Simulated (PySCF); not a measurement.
**BGeH5O2S: electronic excitations at several levels of theory**

Aim: compute the electronic excitations of BGeH5O2S (`O[B](O)[GeH2][SH]`) at several levels, and see how far they spread and what each costs.

Computed with PySCF 2.14.0, with density-fitted response routines of our own, on a single molecule in the gas phase. Atoms count from 0, in the outputs and in this text.

## (1) The molecule as given

10 atoms, charge 0, multiplicity 1; geometry from: GFN2-xTB. The atoms were then displaced at random by about 0.01 Å, so the start is not that level's minimum.

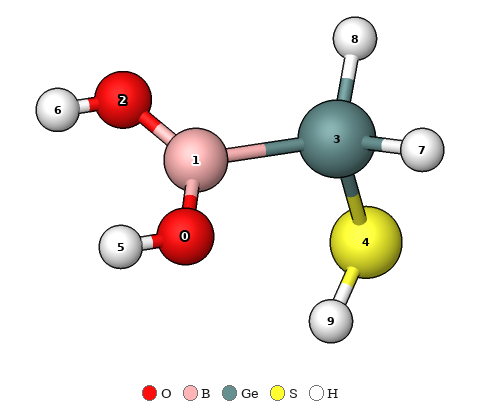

As it starts; oxygen red, boron pink, germanium teal, sulfur yellow, hydrogen white, atoms numbered.

## (2) Relaxing the molecule at PBE0-D3(BJ)/def2-SVP

The job: settings as JSON, then the geometry in Å.

```
{"job": {"xc": "PBE0", "basis": "def2-SVP", "d3": "d3bj", "grid": 1, "shake": 0.01, "kind": "geom"}, "charge": 0, "multiplicity": 1}
O     -0.838070    -1.029230     1.212390
B     -0.839180    -0.203340     0.131580
O     -1.777330    -0.144060    -0.842940
Ge     0.812000     1.023840    -0.073800
S      2.492380    -0.069600    -0.990180
H     -1.603120    -1.596780     1.336220
H     -2.514260    -0.721640    -0.801390
H      1.346190     1.656410     1.190260
H      0.620020     2.199430    -0.983530
H      2.351790    -1.135960    -0.199660
```

Run with:

```bash
$ OMP_NUM_THREADS=1 python probes_run.py task.json out
```

One launch serves the whole session: the jobs run in the order shown.

The program printed:

```text
step   0  E = -2652.51051629  max force = 0.022589
step   1  E = -2652.51430497  max force = 0.007667
step   2  E = -2652.51460990  max force = 0.001737
step   3  E = -2652.51463468  max force = 0.001749
step   4  E = -2652.51466772  max force = 0.001590
step   5  E = -2652.51469580  max force = 0.001036
step   6  E = -2652.51472944  max force = 0.000766
step   7  E = -2652.51482039  max force = 0.001373
step   8  E = -2652.51488582  max force = 0.001477
step   9  E = -2652.51495029  max force = 0.001197
step  10  E = -2652.51501987  max force = 0.000620
step  11  E = -2652.51508062  max force = 0.000815
step  12  E = -2652.51511398  max force = 0.000582
step  13  E = -2652.51515151  max force = 0.000537
step  14  E = -2652.51517022  max force = 0.000562
step  15  E = -2652.51518571  max force = 0.000349
step  16  E = -2652.51518831  max force = 0.000194
optimisation converged
```

Wall time 92 s (1 thread of Arm Neoverse V1, shared host); peak memory 0.49 GiB.

Step by step:

| step | energy from step 0 (eV) | largest force component (eV/Å) |
| --- | --- | --- |
| 0 | 0.0000 | 1.1616 |
| 1 | -0.1031 | 0.3943 |
| 2 | -0.1114 | 0.0893 |
| 3 | -0.1121 | 0.0899 |
| 4 | -0.1130 | 0.0818 |
| 5 | -0.1137 | 0.0533 |
| 6 | -0.1146 | 0.0394 |
| 7 | -0.1171 | 0.0706 |
| 8 | -0.1189 | 0.0760 |
| 9 | -0.1207 | 0.0616 |
| 10 | -0.1225 | 0.0319 |
| 11 | -0.1242 | 0.0419 |
| 12 | -0.1251 | 0.0299 |
| 13 | -0.1261 | 0.0276 |
| 14 | -0.1266 | 0.0289 |
| 15 | -0.1271 | 0.0179 |
| 16 | -0.1271 | 0.0100 |

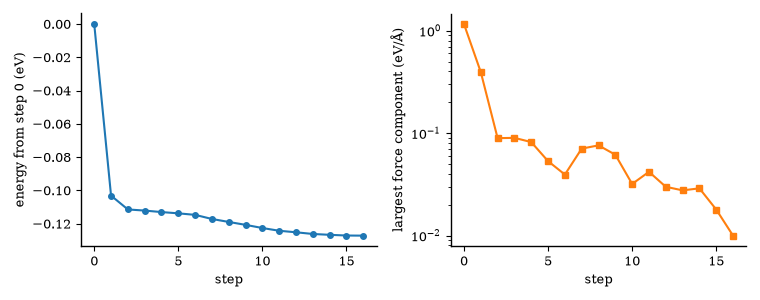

Energy and largest force along the relaxation.

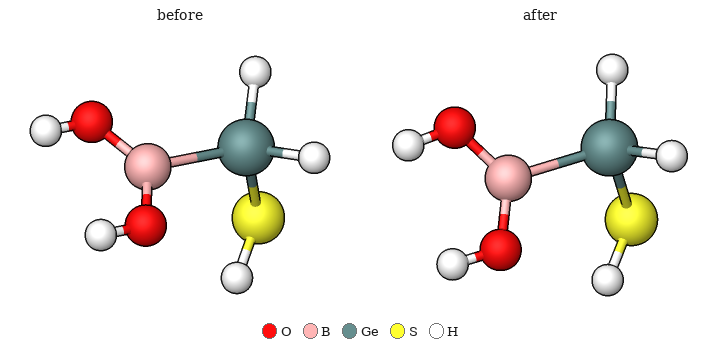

The geometry before (left) and after (right).

Close pairs (by a distance rule), those that changed most:

| bond | before (Å) | after (Å) | change (Å) |
| --- | --- | --- | --- |
| Ge3–S4 | 2.204 | 2.248 | +0.044 |
| Ge3–H8 | 1.499 | 1.538 | +0.040 |
| Ge3–H7 | 1.511 | 1.545 | +0.034 |
| O2–H6 | 0.937 | 0.965 | +0.028 |
| S4–H9 | 1.335 | 1.351 | +0.016 |
| B1–Ge3 | 2.067 | 2.072 | +0.005 |
| O0–H5 | 0.961 | 0.965 | +0.004 |
| B1–O2 | 1.354 | 1.356 | +0.002 |

The next job starts from the end point, and lists it.

| at the end point | value |
| --- | --- |
| point group (found at 0.08 Å tolerance) | C1 |
| rotational constants (GHz, main isotopes) | 3.785, 1.506, 1.242 |
| dipole moment (D) | 5.03 |

## (3) Ultraviolet spectrum: B3LYP/def2-SVPD

The job: settings as JSON, then the geometry in Å.

```
{"job": {"kind": "uv", "xc": "B3LYP", "basis": "def2-SVPD", "ip": true}, "charge": 0, "multiplicity": 1}
O     -0.486520    -1.387994     0.786711
B     -0.785777    -0.265609     0.080125
O     -1.945454    -0.055952    -0.590654
Ge     0.695337     1.181268    -0.003550
S      2.519663     0.167179    -0.838020
H     -1.159657    -2.079175     0.779044
H     -2.586635    -0.776224    -0.545503
H      1.034148     1.801564     1.370524
H      0.411946     2.324663    -0.992927
H      2.354543    -0.931187    -0.068332
```

Method: TDDFT B3LYP/def2-SVPD, vertical, gas phase, core orbitals frozen in the response.

The program printed:

```text
coarse grid: 41632 points
cycle   1  E = -2653.0295864068  dE = -1.026e-01  |g| = 9.659e-01  |ddm| = 3.858e+00
cycle   2  E = -2652.7945768584  dE =  2.350e-01  |g| = 1.480e+00  |ddm| = 2.345e+00
cycle   3  E = -2653.1945369061  dE = -4.000e-01  |g| = 1.012e-01  |ddm| = 1.439e+00
cycle   4  E = -2653.1962156285  dE = -1.679e-03  |g| = 3.459e-02  |ddm| = 1.224e-01
cycle   5  E = -2653.1963785189  dE = -1.629e-04  |g| = 8.321e-03  |ddm| = 4.494e-02
cycle   6  E = -2653.1963950441  dE = -1.653e-05  |g| = 2.264e-03  |ddm| = 1.521e-02
cycle   7  E = -2653.1963963446  dE = -1.300e-06  |g| = 7.255e-04  |ddm| = 3.445e-03
final grid: 85272 points
cycle   8  E = -2653.1963468465  dE =  1.629e-07  |g| = 1.310e-03  |ddm| = 7.278e-03
cycle   9  E = -2653.1963460904  dE =  7.561e-07  |g| = 2.402e-03  |ddm| = 3.040e-03
cycle  10  E = -2653.1963471660  dE = -1.076e-06  |g| = 9.325e-05  |ddm| = 1.935e-03
cycle  11  E = -2653.1963471677  dE = -1.672e-09  |g| = 1.384e-05  |ddm| = 1.112e-04
cycle  12  E = -2653.1963471677  dE = -3.774e-11  |g| = 4.408e-06  |ddm| = 1.578e-05
converged SCF energy = -2653.1963471677

Static polarisability (au): isotropic 79.105, principal 67.033 77.960 92.321

Singlet excitations
state   eV       nm        f      main configurations
  1   4.8266    256.9   0.02257   H->L+1 0.51, H->L 0.46
  2   5.0415    245.9   0.00276   H->L 0.50, H->L+1 0.47
  3   5.8686    211.3   0.02266   H->L+2 0.69, H->L+3 0.23
  4   6.0522    204.9   0.01171   H->L+3 0.69, H->L+2 0.25
  5   6.4812    191.3   0.14277   H-1->L 0.91
  6   6.6088    187.6   0.00066   H->L+4 0.65, H->L+5 0.22
  7   6.6377    186.8   0.06315   H-1->L+1 0.85
  8   6.9007    179.7   0.01383   H->L+5 0.70, H->L+4 0.23
  9   7.0446    176.0   0.01232   H->L+6 0.82
 10   7.2603    170.8   0.03391   H-2->L 0.69, H->L+7 0.10, H-1->L+2 0.09

Triplet excitations (Tamm-Dancoff, eV): 4.4940 4.9314 5.4379 5.6569
Vertical ionisation energy (delta-SCF) = 8.9647 eV
```

Run time: 34 s. Hardware: 1 thread of Arm Neoverse V1, shared host; peak memory 0.77 GiB.

Frontier orbitals and where they lie:

| orbital | eV | atoms |
| --- | --- | --- |
| HOMO−3 | -9.26 | Ge3 38 %, H7 23 %, H8 19 % |
| HOMO−2 | -8.92 | Ge3 32 %, S4 27 %, H8 15 % |
| HOMO−1 | -8.15 | S4 43 %, Ge3 24 %, B1 15 % |
| HOMO | -6.62 | S4 74 %, Ge3 11 %, H9 6 % |
| LUMO | -0.99 | B1 26 %, O0 17 %, O2 17 % |
| LUMO+1 | -0.73 | Ge3 24 %, B1 23 %, S4 18 % |
| LUMO+2 | 0.17 | S4 21 %, Ge3 18 %, O0 14 % |

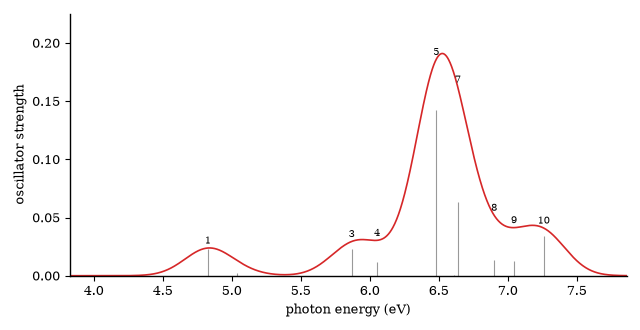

Absorption spectrum from the 10 singlet states computed; above the last one it falls off for lack of states. Lines are broadened to a width of 0.40 eV (Gaussian).

Ground-state properties from the same run:

| property | computed |
| --- | --- |
| dipole moment (D) | 4.57 |
| polarisability (Å³) | 11.72 |
| HOMO–LUMO gap (eV) | 5.62 |
| −ε(HOMO) (eV) | 6.62 |

## (4) Ultraviolet spectrum: PBE0/def2-SVPD

Same as in step 3 but for these lines:

```diff
@@ -1,2 +1,2 @@
-{"job": {"kind": "uv", "xc": "B3LYP", "basis": "def2-SVPD", "ip": true}, "charge": 0, "multiplicity": 1}
+{"job": {"kind": "uv", "xc": "PBE0", "basis": "def2-SVPD", "ip": true}, "charge": 0, "multiplicity": 1}
 O     -0.486520    -1.387994     0.786711
```

Method: TDDFT PBE0/def2-SVPD, vertical, gas phase, core orbitals frozen in the response.

The program printed:

```text
coarse grid: 41632 points
cycle   1  E = -2652.3933426930  dE = -1.305e-01  |g| = 8.759e-01  |ddm| = 3.846e+00
cycle   2  E = -2652.2580677061  dE =  1.353e-01  |g| = 1.228e+00  |ddm| = 2.005e+00
cycle   3  E = -2652.5320286704  dE = -2.740e-01  |g| = 7.755e-02  |ddm| = 1.175e+00
cycle   4  E = -2652.5330905721  dE = -1.062e-03  |g| = 2.635e-02  |ddm| = 1.022e-01
cycle   5  E = -2652.5331944817  dE = -1.039e-04  |g| = 6.378e-03  |ddm| = 3.527e-02
cycle   6  E = -2652.5332026285  dE = -8.147e-06  |g| = 1.639e-03  |ddm| = 1.069e-02
final grid: 85272 points
cycle   7  E = -2652.5331685890  dE =  4.969e-07  |g| = 2.341e-03  |ddm| = 8.033e-03
cycle   8  E = -2652.5331671121  dE =  1.477e-06  |g| = 3.624e-03  |ddm| = 6.467e-03
cycle   9  E = -2652.5331698078  dE = -2.696e-06  |g| = 3.172e-04  |ddm| = 3.634e-03
cycle  10  E = -2652.5331698330  dE = -2.524e-08  |g| = 3.602e-05  |ddm| = 4.173e-04
cycle  11  E = -2652.5331698333  dE = -2.651e-10  |g| = 3.805e-06  |ddm| = 4.558e-05
converged SCF energy = -2652.5331698333

Static polarisability (au): isotropic 77.821, principal 66.179 76.769 90.514

Singlet excitations
state   eV       nm        f      main configurations
  1   5.0047    247.7   0.02071   H->L+1 0.58, H->L 0.39
  2   5.3849    230.2   0.00427   H->L 0.54, H->L+1 0.40
  3   6.1055    203.1   0.02625   H->L+2 0.67, H->L+3 0.20
  4   6.3036    196.7   0.01533   H->L+3 0.64, H->L+2 0.26
  5   6.7089    184.8   0.12751   H-1->L 0.47, H-1->L+1 0.38
  6   6.8478    181.1   0.00789   H->L+4 0.55, H->L+5 0.24
  7   6.8968    179.8   0.06392   H-1->L+1 0.48, H-1->L 0.45
  8   7.1876    172.5   0.02523   H->L+5 0.60, H->L+4 0.22
  9   7.3056    169.7   0.00067   H->L+6 0.68, H->L+4 0.09
 10   7.4931    165.5   0.15715   H-2->L+1 0.45, H-2->L 0.14, H->L+8 0.13

Triplet excitations (Tamm-Dancoff, eV): 4.6040 5.2248 5.5440 5.8055
Vertical ionisation energy (delta-SCF) = 8.9654 eV
```

Wall time 36 s (1 thread of Arm Neoverse V1, shared host); peak memory 0.77 GiB.

Key values: HOMO -6.85 eV, LUMO -0.68 eV; lowest singlet 5.00 eV.

## (5) TDDFT and polarisability: BHandHLYP/def2-SVPD

Same as in step 4 but for these lines:

```diff
@@ -1,2 +1,2 @@
-{"job": {"kind": "uv", "xc": "PBE0", "basis": "def2-SVPD", "ip": true}, "charge": 0, "multiplicity": 1}
+{"job": {"kind": "uv", "xc": "BHandHLYP", "basis": "def2-SVPD", "ip": true}, "charge": 0, "multiplicity": 1}
 O     -0.486520    -1.387994     0.786711
```

With the program's defaults for keys left out, this is: TDDFT BHandHLYP/def2-SVPD, vertical, gas phase, core orbitals frozen in the response.

The program printed:

```text
coarse grid: 41632 points
cycle   1  E = -2652.8904191005  dE = -1.382e-01  |g| = 7.986e-01  |ddm| = 3.721e+00
cycle   2  E = -2652.8856689054  dE =  4.750e-03  |g| = 8.558e-01  |ddm| = 1.660e+00
cycle   3  E = -2653.0155034464  dE = -1.298e-01  |g| = 4.781e-02  |ddm| = 8.307e-01
cycle   4  E = -2653.0159929790  dE = -4.895e-04  |g| = 1.964e-02  |ddm| = 9.385e-02
cycle   5  E = -2653.0160740700  dE = -8.109e-05  |g| = 5.959e-03  |ddm| = 3.142e-02
cycle   6  E = -2653.0160804208  dE = -6.351e-06  |g| = 9.603e-04  |ddm| = 8.666e-03
final grid: 85272 points
cycle   7  E = -2653.0160458931  dE = -1.469e-07  |g| = 8.752e-04  |ddm| = 4.694e-03
cycle   8  E = -2653.0160458869  dE =  6.180e-09  |g| = 9.318e-04  |ddm| = 1.711e-03
cycle   9  E = -2653.0160460249  dE = -1.380e-07  |g| = 8.696e-05  |ddm| = 8.406e-04
cycle  10  E = -2653.0160460264  dE = -1.537e-09  |g| = 1.784e-05  |ddm| = 9.830e-05
cycle  11  E = -2653.0160460265  dE = -1.091e-10  |g| = 7.862e-06  |ddm| = 4.326e-05
converged SCF energy = -2653.0160460265

Static polarisability (au): isotropic 75.039, principal 64.269 74.342 86.507

Singlet excitations
state   eV       nm        f      main configurations
  1   5.4467    227.6   0.02162   H->L+1 0.77, H->L 0.11
  2   5.8908    210.5   0.00448   H->L 0.44, H->L+1 0.17, H->L+2 0.17
  3   6.5474    189.4   0.03182   H->L+2 0.41, H->L 0.36
  4   6.8720    180.4   0.05134   H->L+3 0.55, H->L+2 0.13
  5   7.0978    174.7   0.09465   H-1->L+1 0.65, H-1->L 0.08, H->L+3 0.08
  6   7.3622    168.4   0.00409   H->L+6 0.51, H->L+4 0.12, H->L+2 0.09
  7   7.4672    166.0   0.06321   H-1->L 0.70, H-1->L+1 0.11
  8   7.6434    162.2   0.05354   H->L+5 0.54, H->L+4 0.21
  9   7.7251    160.5   0.01842   H->L+7 0.30, H->L+5 0.22, H->L+4 0.20
 10   7.8878    157.2   0.22479   H-2->L+1 0.23, H-1->L+2 0.20, H->L+8 0.17

Triplet excitations (Tamm-Dancoff, eV): 5.0047 5.5520 5.8534 6.3022
Vertical ionisation energy (delta-SCF) = 8.9565 eV
```

It took 40 s on 1 thread of Arm Neoverse V1, shared host; peak memory 0.77 GiB.

Key values: HOMO -7.91 eV, LUMO -0.18 eV; lowest singlet 5.45 eV.

## (6) TDDFT and polarisability: CAM-B3LYP/def2-SVPD

Same as in step 5 but for these lines:

```diff
@@ -1,2 +1,2 @@
-{"job": {"kind": "uv", "xc": "BHandHLYP", "basis": "def2-SVPD", "ip": true}, "charge": 0, "multiplicity": 1}
+{"job": {"kind": "uv", "xc": "CAM-B3LYP", "basis": "def2-SVPD", "ip": true}, "charge": 0, "multiplicity": 1}
 O     -0.486520    -1.387994     0.786711
```

Level: TDDFT CAM-B3LYP/def2-SVPD, vertical, gas phase, core orbitals frozen in the response.

The program printed:

```text
coarse grid: 41632 points
cycle   1  E = -2653.0380835281  dE = -1.230e-01  |g| = 9.067e-01  |ddm| = 3.729e+00
cycle   2  E = -2652.9927265955  dE =  4.536e-02  |g| = 1.084e+00  |ddm| = 1.896e+00
cycle   3  E = -2653.1914391219  dE = -1.987e-01  |g| = 5.945e-02  |ddm| = 9.812e-01
cycle   4  E = -2653.1921293299  dE = -6.902e-04  |g| = 2.845e-02  |ddm| = 1.087e-01
cycle   5  E = -2653.1922689717  dE = -1.396e-04  |g| = 7.353e-03  |ddm| = 3.633e-02
cycle   6  E = -2653.1922781049  dE = -9.133e-06  |g| = 1.431e-03  |ddm| = 1.122e-02
final grid: 85272 points
cycle   7  E = -2653.1922170598  dE = -2.996e-07  |g| = 1.334e-03  |ddm| = 5.336e-03
cycle   8  E = -2653.1922169886  dE =  7.112e-08  |g| = 1.553e-03  |ddm| = 2.684e-03
cycle   9  E = -2653.1922173804  dE = -3.918e-07  |g| = 1.755e-04  |ddm| = 1.340e-03
cycle  10  E = -2653.1922173866  dE = -6.194e-09  |g| = 2.961e-05  |ddm| = 1.953e-04
cycle  11  E = -2653.1922173869  dE = -3.138e-10  |g| = 1.742e-05  |ddm| = 8.115e-05
converged SCF energy = -2653.1922173869

Static polarisability (au): isotropic 77.154, principal 66.071 76.333 89.058

Singlet excitations
state   eV       nm        f      main configurations
  1   5.2792    234.9   0.02119   H->L+1 0.80, H->L 0.10
  2   5.7250    216.6   0.00418   H->L 0.43, H->L+3 0.15, H->L+2 0.15
  3   6.4112    193.4   0.03511   H->L+2 0.46, H->L 0.30
  4   6.6740    185.8   0.05319   H->L+3 0.50, H->L+2 0.13, H->L 0.12
  5   6.9010    179.7   0.07633   H-1->L+1 0.67, H-2->L+1 0.09
  6   7.1423    173.6   0.00254   H->L+6 0.55, H->L+4 0.10, H->L+3 0.09
  7   7.2752    170.4   0.05756   H-1->L 0.67, H-1->L+1 0.10
  8   7.4552    166.3   0.04719   H->L+5 0.59, H->L+4 0.13
  9   7.5494    164.2   0.02815   H->L+7 0.32, H->L+4 0.24, H->L+5 0.12
 10   7.6951    161.1   0.23282   H-2->L+1 0.27, H-1->L+2 0.20, H->L+8 0.15

Triplet excitations (Tamm-Dancoff, eV): 4.8577 5.4112 5.7277 6.1605
Vertical ionisation energy (delta-SCF) = 9.0592 eV
Vertical electron affinity (delta-SCF) = -0.4953 eV
```

It took 61 s on 1 thread of Arm Neoverse V1, shared host; peak memory 0.88 GiB.

Key values: HOMO -8.14 eV, LUMO -0.07 eV; lowest singlet 5.28 eV.

## (7) Excited states and response: wB97X-D/def2-SVPD

Same as in step 6 but for these lines:

```diff
@@ -1,2 +1,2 @@
-{"job": {"kind": "uv", "xc": "CAM-B3LYP", "basis": "def2-SVPD", "ip": true}, "charge": 0, "multiplicity": 1}
+{"job": {"kind": "uv", "xc": "wB97X-D", "basis": "def2-SVPD", "ip": true}, "charge": 0, "multiplicity": 1}
 O     -0.486520    -1.387994     0.786711
```

Method: TDDFT wB97X-D/def2-SVPD, vertical, gas phase, core orbitals frozen in the response.

The program printed:

```text
coarse grid: 41632 points
cycle   1  E = -2652.9803196413  dE = -1.474e-01  |g| = 8.883e-01  |ddm| = 3.734e+00
cycle   2  E = -2652.9810558527  dE = -7.362e-04  |g| = 9.578e-01  |ddm| = 1.750e+00
cycle   3  E = -2653.1347453192  dE = -1.537e-01  |g| = 5.007e-02  |ddm| = 8.471e-01
cycle   4  E = -2653.1353984059  dE = -6.531e-04  |g| = 2.188e-02  |ddm| = 1.211e-01
cycle   5  E = -2653.1355170967  dE = -1.187e-04  |g| = 8.116e-03  |ddm| = 4.064e-02
cycle   6  E = -2653.1355291576  dE = -1.206e-05  |g| = 1.696e-03  |ddm| = 1.348e-02
cycle   7  E = -2653.1355299926  dE = -8.350e-07  |g| = 5.705e-04  |ddm| = 4.448e-03
final grid: 85272 points
cycle   8  E = -2653.1349399652  dE = -1.540e-06  |g| = 9.036e-04  |ddm| = 7.612e-03
cycle   9  E = -2653.1349400586  dE = -9.346e-08  |g| = 7.781e-04  |ddm| = 2.690e-03
cycle  10  E = -2653.1349401923  dE = -1.337e-07  |g| = 1.496e-04  |ddm| = 9.680e-04
cycle  11  E = -2653.1349401974  dE = -5.072e-09  |g| = 4.941e-05  |ddm| = 2.105e-04
cycle  12  E = -2653.1349401986  dE = -1.181e-09  |g| = 1.076e-05  |ddm| = 1.408e-04
cycle  13  E = -2653.1349401987  dE = -8.458e-11  |g| = 5.411e-06  |ddm| = 3.270e-05
converged SCF energy = -2653.1349401987

Static polarisability (au): isotropic 76.603, principal 65.806 75.778 88.225

Singlet excitations
state   eV       nm        f      main configurations
  1   5.3708    230.8   0.02074   H->L+1 0.78, H->L 0.13
  2   5.9561    208.2   0.00507   H->L+3 0.33, H->L 0.28, H->L+1 0.13
  3   6.6569    186.2   0.02998   H->L+2 0.69, H->L 0.11
  4   6.9061    179.5   0.12165   H-1->L+1 0.38, H->L 0.15, H-1->L 0.13
  5   7.0446    176.0   0.01352   H-1->L+1 0.34, H->L 0.24, H->L+3 0.18
  6   7.2860    170.2   0.00282   H->L+6 0.51, H->L+3 0.19, H->L+4 0.11
  7   7.5859    163.4   0.01922   H-1->L 0.33, H->L+5 0.16, H-1->L+3 0.14
  8   7.6570    161.9   0.05324   H->L+5 0.38, H-1->L 0.18, H->L+4 0.11
  9   7.7461    160.1   0.09140   H->L+7 0.27, H->L+4 0.18, H-2->L+1 0.09
 10   7.8559    157.8   0.25675   H-2->L+1 0.28, H->L+8 0.17, H->L+5 0.10

Triplet excitations (Tamm-Dancoff, eV): 4.9785 5.6613 5.8660 6.4094
Vertical ionisation energy (delta-SCF) = 9.0849 eV
```

It took 41 s on 1 thread of Arm Neoverse V1, shared host; peak memory 0.85 GiB.

Key values: HOMO -8.68 eV, LUMO 0.89 eV; lowest singlet 5.37 eV.

## (8) Excited states and response: LC-wPBE/def2-SVPD

Same as in step 7 but for these lines:

```diff
@@ -1,2 +1,2 @@
-{"job": {"kind": "uv", "xc": "wB97X-D", "basis": "def2-SVPD", "ip": true}, "charge": 0, "multiplicity": 1}
+{"job": {"kind": "uv", "xc": "LC-wPBE", "basis": "def2-SVPD", "ip": true}, "charge": 0, "multiplicity": 1}
 O     -0.486520    -1.387994     0.786711
```

Level: TDDFT LC-wPBE/def2-SVPD, vertical, gas phase, core orbitals frozen in the response.

The program printed:

```text
coarse grid: 41632 points
cycle   1  E = -2652.4768042376  dE = -1.436e-01  |g| = 9.007e-01  |ddm| = 3.699e+00
cycle   2  E = -2652.5124000933  dE = -3.560e-02  |g| = 8.803e-01  |ddm| = 1.621e+00
cycle   3  E = -2652.6340894087  dE = -1.217e-01  |g| = 5.351e-02  |ddm| = 7.570e-01
cycle   4  E = -2652.6350045177  dE = -9.151e-04  |g| = 1.940e-02  |ddm| = 1.416e-01
cycle   5  E = -2652.6351358635  dE = -1.313e-04  |g| = 8.623e-03  |ddm| = 4.891e-02
cycle   6  E = -2652.6351488526  dE = -1.299e-05  |g| = 2.177e-03  |ddm| = 1.403e-02
cycle   7  E = -2652.6351503122  dE = -1.460e-06  |g| = 6.505e-04  |ddm| = 5.301e-03
final grid: 85272 points
cycle   8  E = -2652.6350978068  dE = -3.584e-07  |g| = 5.288e-04  |ddm| = 2.756e-03
cycle   9  E = -2652.6350976279  dE =  1.788e-07  |g| = 5.066e-04  |ddm| = 9.743e-04
cycle  10  E = -2652.6350978761  dE = -2.482e-07  |g| = 5.179e-05  |ddm| = 4.118e-04
cycle  11  E = -2652.6350978774  dE = -1.297e-09  |g| = 2.774e-05  |ddm| = 1.210e-04
cycle  12  E = -2652.6350978778  dE = -3.656e-10  |g| = 8.531e-06  |ddm| = 8.413e-05
converged SCF energy = -2652.6350978778

Static polarisability (au): isotropic 74.585, principal 64.427 73.916 85.413

Singlet excitations
state   eV       nm        f      main configurations
  1   5.6966    217.6   0.01759   H->L+1 0.70
  2   6.3023    196.7   0.00954   H->L+3 0.18, H->L+1 0.18, H->L+2 0.15
  3   7.0850    175.0   0.08019   H-1->L+1 0.25, H->L+3 0.24, H-2->L+1 0.12
  4   7.2827    170.2   0.06347   H-1->L+1 0.30, H->L 0.20, H->L+3 0.11
  5   7.6369    162.3   0.01589   H->L 0.36, H-1->L+1 0.14
  6   7.7583    159.8   0.00737   H->L+2 0.22, H->L+8 0.21, H->L+6 0.16
  7   8.0839    153.4   0.02294   H->L+5 0.34
  8   8.1472    152.2   0.06383   H-1->L 0.20, H->L+4 0.17, H-1->L+3 0.10
  9   8.1621    151.9   0.18817   H-2->L+1 0.19, H->L+2 0.15, H->L+6 0.11
 10   8.3109    149.2   0.17025   H->L+5 0.25, H-1->L 0.14, H->L+4 0.09

Triplet excitations (Tamm-Dancoff, eV): 5.1569 5.7792 5.9353 6.6898
Vertical ionisation energy (delta-SCF) = 9.1475 eV
```

Wall time 59 s (1 thread of Arm Neoverse V1, shared host); peak memory 0.79 GiB.

In short: HOMO -9.51 eV, LUMO 0.95 eV; lowest singlet 5.70 eV.

[end of part 1 of 2]
